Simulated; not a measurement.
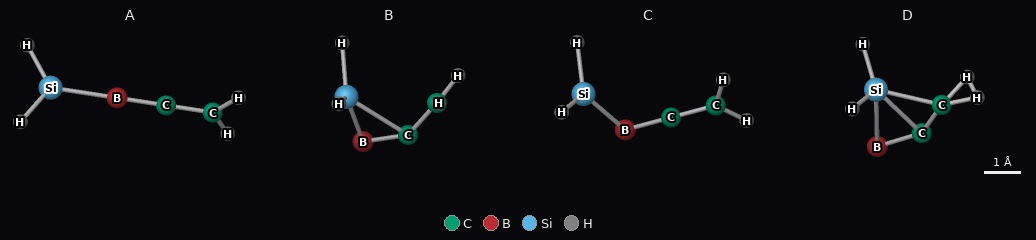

4 geometries from one relaxation of C₂H₄BSi (charge +1), in shuffled order. Style: ball-and-stick. Shown from a free direction.



Level of theory: RKS PBE-D4/def2-SVP. Settings: force threshold 0.03 eV/Å; at most 250 steps.

**Order the frames from highest to lowest energy.**

D, B, C, A. They are steps 0, 8, 16, 28, at +600.3 kJ/mol, +168.0 kJ/mol, +41.9 kJ/mol relative to the last. After 26 accepted moves (28 points after the start) the energy has fallen by 600.3 kJ/mol. The largest force component goes from 7.7 to 0.022 eV/Å. The line search rejected the trial steps at points 25, 26 of the run, counted from 0. The forces were under the threshold at step 24 (counted from 0), but the run went on from there. An H atom moves most after the best rigid fit: 2.20 Å. Largest moves by element: H 2.20 Å, B 1.97 Å, C 1.40 Å, Si 1.36 Å. Near-neighbour distances that change, for instance: C–Si 1.890 → 4.608 Å, C–Si 2.023 → 3.284 Å, H–H 0.772 → 1.892 Å, B–Si 2.229 → 1.888 Å. Bonds break, among them: C–Si (1.89 → 4.61 Å). Among the angles between lasting bonds that change: C–B–Si 62.8° → 179.9°, H–C–H 42.2° → 116.8°, C–C–B 143.8° → 179.9°. The run took 27 s on 2 threads of Intel Xeon Platinum 8488C, with other jobs on the host.
